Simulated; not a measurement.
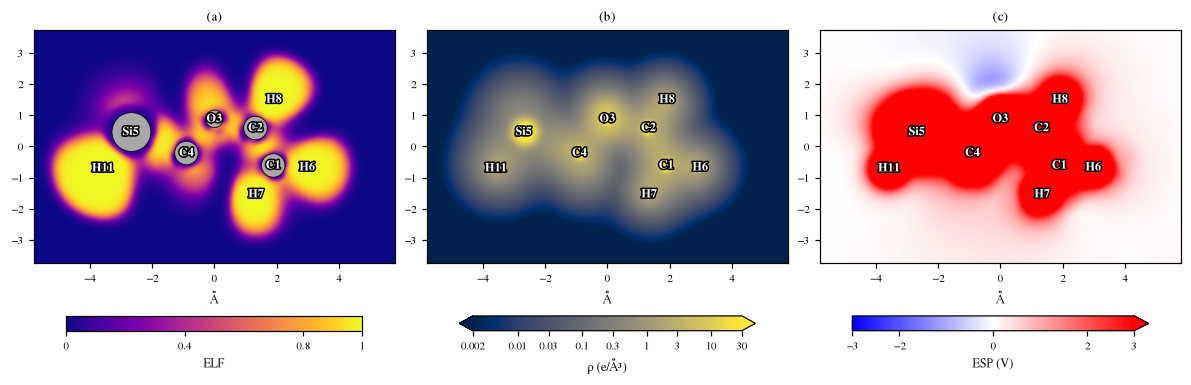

*C3H8OSi (SMILES C=COC[SiH3]). (a) electron localisation function; (b) electron density; (c) electrostatic potential on the plane of atoms C1, C2 and H8. Grey discs cover the atomic cores in the ELF map.*

Geometry: PBE0-D4/def2-TZVP.

Level of theory: RKS PBE0-D4/def2-TZVPP.

Input file:

```
crystal:
  periodic: [false, false, false]
  atoms:
    - {symbol: C, position_ang: [-1.840162, 1.478095, 0.044917]}
    - {symbol: C, position_ang: [-1.740342, 0.188344, 0.348405]}
    - {symbol: O, position_ang: [-0.643983, -0.593086, 0.296039]}
    - {symbol: C, position_ang: [0.557737, 0.021603, -0.133209]}
    - {symbol: Si, position_ang: [1.931990, -1.273006, -0.114738]}
    - {symbol: H, position_ang: [-2.802510, 1.960415, 0.142619]}
    - {symbol: H, position_ang: [-1.007803, 2.077529, -0.296710]}
    - {symbol: H, position_ang: [-2.592831, -0.389611, 0.689148]}
    - {symbol: H, position_ang: [0.435724, 0.435317, -1.143605]}
    - {symbol: H, position_ang: [0.814676, 0.860870, 0.527547]}
    - {symbol: H, position_ang: [3.184483, -0.611118, -0.567895]}
    - {symbol: H, position_ang: [1.601237, -2.388220, -1.037192]}
    - {symbol: H, position_ang: [2.122284, -1.801833, 1.259373]}
basis:
  gaussian: {orbitals: def2-TZVPP}
hamiltonian: {xc: pbe0, dispersion: d4}
output: {orbitals: {seedname: orbitals}}
```

Launched as:

```sh
dft run in.yaml --threads 4 --pin off --events-out ev --progress --plain --max-ram 10444MiB
```

Question: What does the map show?

Answer: Atoms in the plane: C, O, Si and H. C–C (1.33 Å): ρ at the midpoint is about 2.4 e/Å³; the ELF peaks at about 0.95 between the atoms: a short, multiple covalent bond. C–O (1.35 Å): ρ is about 2.4 e/Å³ halfway, with its minimum of 2 e/Å³ about 0.5 Å from C; the ELF peaks at about 0.90 between the atoms: a shared but strongly polarised pair. C–Si (1.89 Å): the density is about 0.97 e/Å³ at the midpoint; the ELF peaks at about 1 between the atoms, as expected for a shared electron pair. C–H (1.08 Å): the density is about 2 e/Å³ at the midpoint; the ELF climbs to about 1 towards the hydrogen, as it does in any bond to H: a covalent bond by its length. C–O (1.42 Å): the density is about 2 e/Å³ at the midpoint, with its minimum of 1.7 e/Å³ about 0.5 Å from C; the ELF peaks at about 0.90 between the atoms (a polar covalent bond). The ELF also peaks beside O3, away from the bonds: lone-pair regions. Outside the dense part of the molecule the potential is most negative (−1.1 V) near O3.

Cost: the PBE0-D4/def2-TZVPP single point behind this (13 atoms in its input) took 4.8 s of wall time on 4 threads of Arm Neoverse V2. The host was shared, so the time is rough. The program was a development build.
